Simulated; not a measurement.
**Run report: SnF$_{4}$ (charge +1), single-point calculation**

The run: single-point calculation of SnF$_{4}$, charge +1, multiplicity 2. Method and program: CAM-B3LYP/def2-SVP, UKS, core potentials def2-SVP.

The geometry was optimised with B3LYP/def2-SVP.

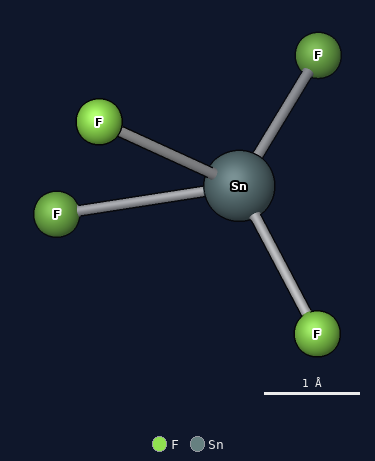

**Figure 1.** The structure (ball-and-stick view, seen at a tilt). Sticks mark near contacts.

Input file:
```yaml
crystal:
  periodic: [false, false, false]
  atoms:
    - {symbol: F, position_ang: [0.636259, -0.679648, 1.450573]}
    - {symbol: Sn, position_ang: [-0.283484, 0.006435, -0.211473]}
    - {symbol: F, position_ang: [-1.452244, 1.435786, 0.140424]}
    - {symbol: F, position_ang: [-0.504327, -1.320045, -1.524743]}
    - {symbol: F, position_ang: [1.653496, 0.483771, 0.103719]}
basis:
  gaussian:
    orbitals: def2-SVP
total_charge: 1
hamiltonian:
  xc: {name: CAM-B3LYP}
magnetization:
  spin_polarized: true
  initial_magnetization: 1
```

Run as:
```bash
dft run molecule.yaml --threads 1 --pin off --max-ram 3480MiB --events-out events.jsonl --progress --plain --runs-dir runs
```

Log:
```
Functional definition: CAM-B3LYP
  name "CAM-B3LYP"
  parameter alpha = 0.19
  parameter beta = 0.46
  parameter omega = 0.33/bohr
  parameter ac = 0.81
  exchange = (1 - alpha - beta)*b88_x + beta*b88_x_sr(omega) + alpha*exact_x + beta*exact_x_lr(omega)
  correlation = (1 - ac)*vwn5_c + ac*lyp_c
849 factors; integrals over basis functions are off by at most 1.2e-4 eV
195 factors; integrals over basis functions are off by at most 2.1e-6 eV
mean field evaluation 1: about -16664.1256 eV, gradient 5.8e1 eV
mean field evaluation 2: about -16646.0294 eV, gradient 9.6e1 eV
mean field evaluation 4: about -16675.5069 eV, gradient 3.5e0 eV
mean field evaluation 8: about -16675.6169 eV, gradient 1.3e-1 eV
mean field evaluation 16: about -16675.6173 eV, gradient 3.9e-3 eV
mean field -16675.61731037 eV, -612.8176330166 hartree, gradient 5.2e-5 eV, S^2 0.758624; 2 other end points of the search recorded, 0 dependent functions left out
reference -16675.61740710 eV, -612.8176365714 hartree; 29, 28 occupied and 53, 54 virtual orbitals, 849 factors
Total energy: -16675.61740710 eV, -612.8176365714 hartree
```

Key numbers:

```json
{"quantity": "outcome", "value": "converged"}
{"quantity": "total energy", "value": "−612.817637 hartree"}
{"quantity": "basis functions", "value": "82"}
{"quantity": "⟨S²⟩", "value": "0.759"}
{"quantity": "SCF solution under orbital rotations", "value": "stable"}
{"quantity": "hardware", "value": "1 thread of Arm Neoverse V2, 24 GiB of memory available, shared host"}
{"quantity": "wall time", "value": "6.3 s"}
{"quantity": "peak memory", "value": "0.24 GiB"}
```
